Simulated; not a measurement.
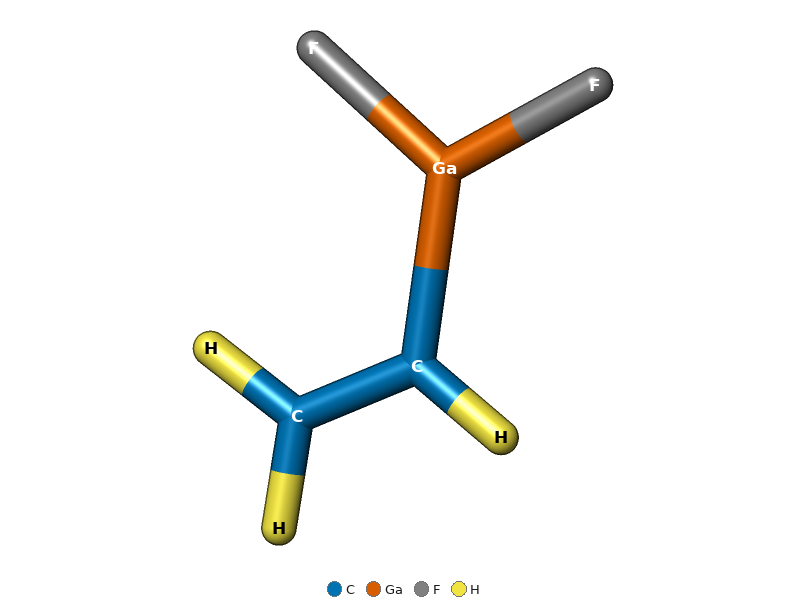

A stick model of a molecule. Every bond is drawn as one stick, whatever its order.

The computed structure is the end point of a PBE0-D4/def2-TZVP optimisation.

Which formula does it have?

Answer. C₂H₃F₂Ga, 8 atoms: 2 carbon, 3 hydrogen, 2 fluorine and 1 gallium.

How many atoms are distinct by symmetry?

Answer. 8: 1 C, 1 C, 1 Ga, 1 F, 1 F, 1 H, 1 H, 1 H.

What is the point group of this geometry?

Answer. Cs.

Name functional groups in it.

Answer. Among them: alkene.

Write the SMILES.

Answer. C=[CH][Ga]([F])[F]

The parts below concern this one geometry. Atoms keep their numbers from picture to picture.

### Geometry

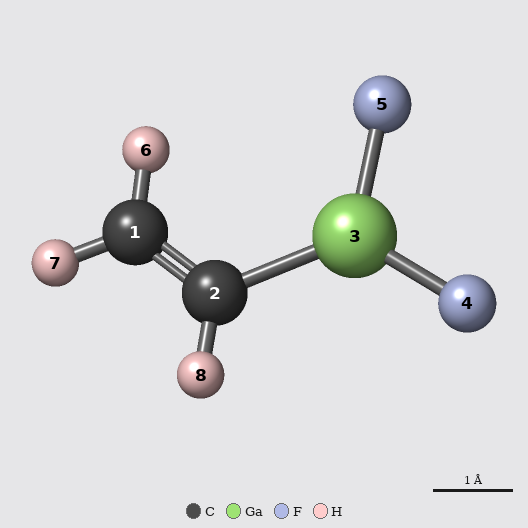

The atoms are numbered.

How are the neighbours of atom 1 arranged?

Answer. C1 has 3 neighbours (C2 at 1.33, H6 at 1.09, H7 at 1.09 Å); the arrangement is trigonal planar.

Describe the coordination of atom 2.

Answer. C2 has 3 neighbours (C1 at 1.33, Ga3 at 1.92, H8 at 1.09 Å); the arrangement is trigonal planar.

Describe the coordination of atom 3.

Answer. Ga3 has 3 neighbours (C2 at 1.92, F4 at 1.74, F5 at 1.75 Å); the arrangement is trigonal planar.

What is the dihedral angle C1–C2–Ga3–F5?

Answer. 0° in size, that is syn (eclipsed).

### Dipole moment

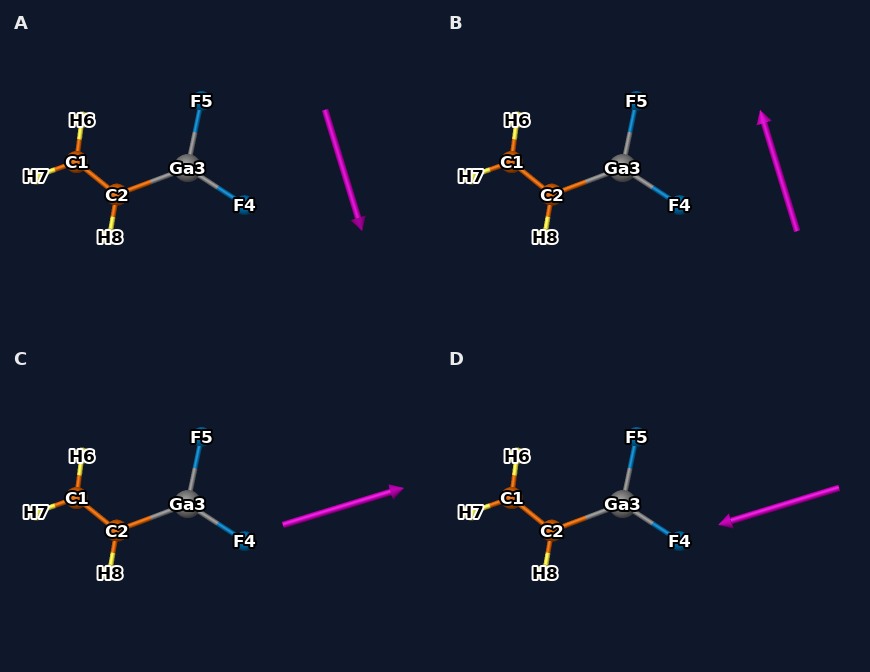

The same molecule four times, each with an arrow. Level of theory: RKS PBE0-D4/def2-TZVP.

Which arrow points along the dipole moment, from the negative to the positive end?

Answer. D. The dipole moment is 3.71 D; it points from the side of F4 to the side of H7 (the outermost atoms at the two ends).

### Thermal motion

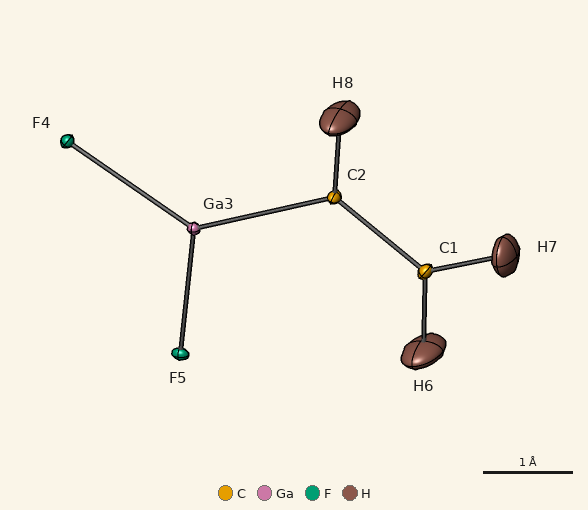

Displacement ellipsoids at the 50 % level, from the internal vibrations of the free molecule (harmonic, no overall translation or rotation; no half-axis is drawn under 0.075 Å). Vibrations computed with RKS PBE0-D4/def2-TZVP. Temperature: 0 K (zero-point motion alone).

Give the displacement parameters, one line for each set of equivalent atoms.

```csv
atom,U_eq (Å²),rms amplitudes (Å)
C1,0.0038,"0.042, 0.068, 0.070"
C2,0.0028,"0.041, 0.044, 0.070"
Ga3,0.00052,"0.018, 0.023, 0.027"
F4,0.0027,"0.036, 0.057, 0.059"
F5,0.0022,"0.030, 0.036, 0.066"
H6,0.0269,"0.087, 0.158, 0.220"
H7,0.0199,"0.089, 0.155, 0.167"
H8,0.0239,"0.082, 0.133, 0.218"
```

### Levels of theory compared

Program: an electronic-structure code.

At this fixed geometry, give HOMO energy (eV), HOMO–LUMO gap (eV) at these levels: B3LYP-D4/def2-TZVPP; CAM-B3LYP-D4/def2-TZVPP; HSE06 (plane-wave form)-D4/def2-TZVPP; PBE-D4/def2-TZVPP; PBE0-D4/def2-QZVPP; PBE0-D4/def2-SVP; PBE0-D4/def2-TZVPP; SPW92 (LDA)/def2-TZVPP; r2SCAN-D4/def2-TZVPP; ωB97M-V/def2-QZVPP; ωB97M-V/def2-SVP; ωB97M-V/def2-TZVPP.

```tsv
level	HOMO energy (eV)	HOMO–LUMO gap (eV)
B3LYP-D4/def2-TZVPP	−8.71	6.72
CAM-B3LYP-D4/def2-TZVPP	−10.29	9.58
HSE06 (plane-wave form)-D4/def2-TZVPP	−8.54	6.44
PBE-D4/def2-TZVPP	−7.80	5.17
PBE0-D4/def2-QZVPP	−8.97	7.20
PBE0-D4/def2-SVP	−8.89	7.29
PBE0-D4/def2-TZVPP	−8.95	7.22
SPW92 (LDA)/def2-TZVPP	−8.04	5.12
r2SCAN-D4/def2-TZVPP	−8.02	5.58
ωB97M-V/def2-QZVPP	−11.23	11.35
ωB97M-V/def2-SVP	−11.13	11.55
ωB97M-V/def2-TZVPP	−11.20	11.44
```

Timing: 14 timed runs behind this (inputs of 8 atoms) took 0.6 to 58 s of wall time each (median 1.8 s), on 4 threads of Intel Xeon 6975P-C. Among them: PBE0-D4/def2-SVP single point, 0.6 s; PBE0-D4/def2-TZVPP single point, 1.3 s; r2SCAN-D4/def2-TZVPP single point, 1.7 s; PBE0-D4/def2-QZVPP single point, 3.5 s; wB97M-V/def2-QZVPP single point, 7 s; PBE0-D4/def2-TZVP vibrational analysis, 58 s. Launch command: `dft run in.yaml --threads 4 --pin off --events-out ev --progress --plain --max-ram 10444MiB`. The times give a sense of scale, and aren't a controlled comparison. The hosts were shared with other jobs. The program was a development build.
